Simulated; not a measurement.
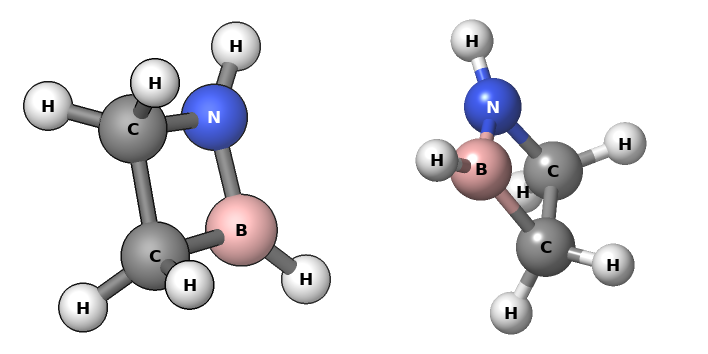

Both panels show the same species.

Which formula does it have?

C2H6BN, 10 atoms: 2 carbon, 6 hydrogen, 1 boron and 1 nitrogen.

How many sets of symmetry-equivalent atoms are there?

8: 1 B, 1 C, 1 C, 1 N, 1 H, 2 H, 2 H, 1 H.

Which point group does it belong to?

Cs.

How many bonds of each kind are drawn?

4 C–H, 1 C–B, 1 C–C, 1 B–H, 1 B–N, 1 C–N, 1 N–H. Sticks follow a distance rule.

More results for the same structure follow; atom numbers are the same in all pictures, views and colours differ. Computed geometry: PBE0-D4/def2-TZVP optimisation. No frequency run is at hand to confirm it as a minimum.

**Shape**

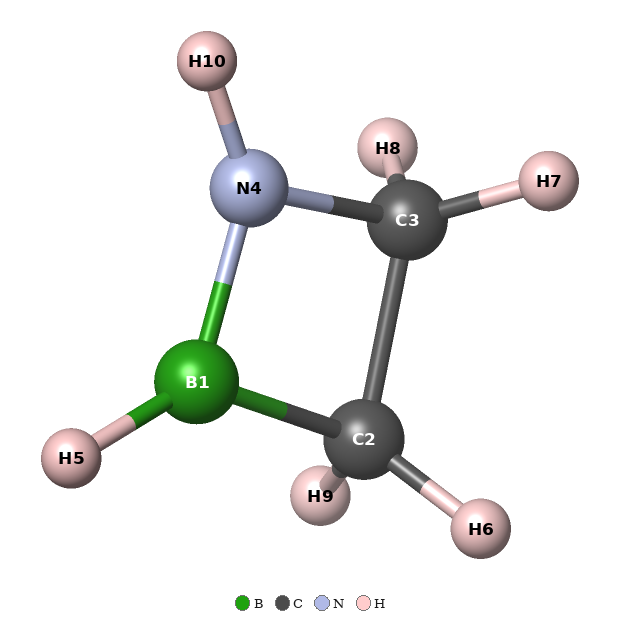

Atoms carry their numbers in the input. No frequency run is at hand to confirm it as a minimum.

Which bond is the longest?

B1–C2, 1.595 Å.

What is the dihedral angle B1–C2–C3–N4?

0° in size, that is syn (eclipsed).

**Charges**

The questions are on Mulliken charges. No frequency run is at hand to confirm it as a minimum. Level of theory: RKS PBE0-D4/def2-TZVP.

List the Mulliken charges.

| atom | value (e) |
| --- | --- |
| B1 | 0.13 |
| C2 | −0.38 |
| C3 | −0.05 |
| N4 | −0.35 |
| H5 | 0.01 |
| H6 | 0.11 |
| H7 | 0.10 |
| H8 | 0.10 |
| H9 | 0.11 |
| H10 | 0.21 |

**Electronic properties**

No frequency run is at hand to confirm it as a minimum. Level of theory: RKS PBE0-D4/def2-TZVPP.

Predict the main results.

- HOMO energy (Kohn–Sham orbital): −7.72 eV
- LUMO energy (Kohn–Sham orbital): 0.53 eV
- HOMO–LUMO gap: 8.24 eV
- dispersion correction: −12.5 kJ/mol

**Dipole moment**

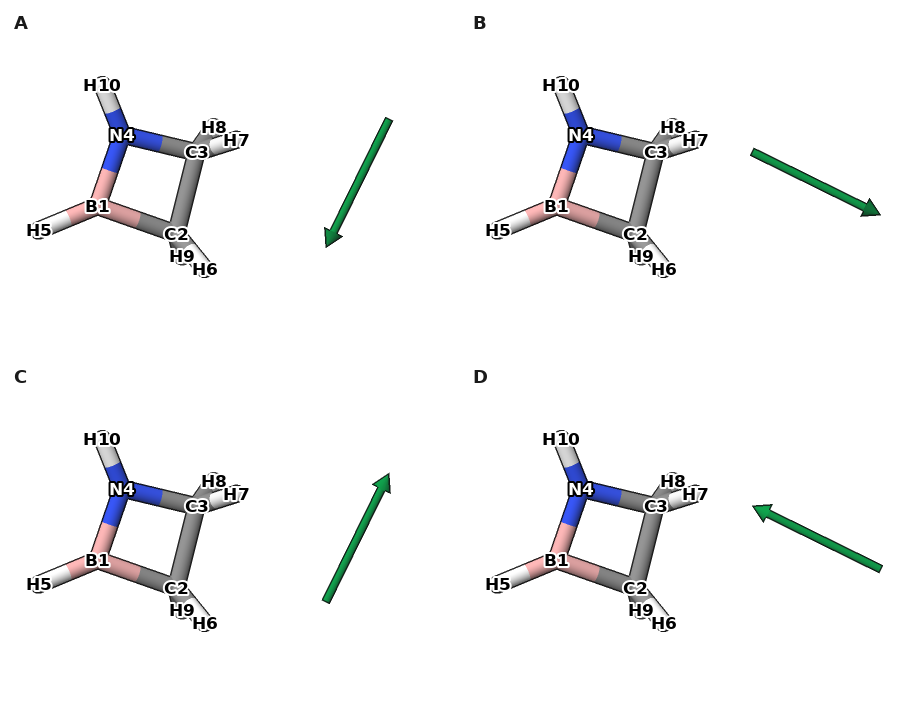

The same molecule four times, each with an arrow. No frequency run is at hand to confirm it as a minimum. Properties computed with RKS PBE0-D4/def2-TZVP.

Which arrow points along the dipole moment, from the negative to the positive end?

C. The dipole moment is 1.42 D; it points from the side of H5 to the side of H7, H8 (the outermost atoms at the two ends).

Mulliken values depend strongly on the basis set and can even reverse the polarity of a bond.

Wall-clock times with 10 atoms in the input: PBE0-D4/def2-TZVPP, 2.8 s; PBE0-D4/def2-TZVP, 18 s. They ran on 2 threads of Arm Neoverse V1. Launch command: `dft run in.yaml --threads 2 --pin off --events-out ev --progress --plain --max-ram 4352MiB`. This isn't a like-for-like benchmark. The hosts were shared with other jobs. The program was a development build.
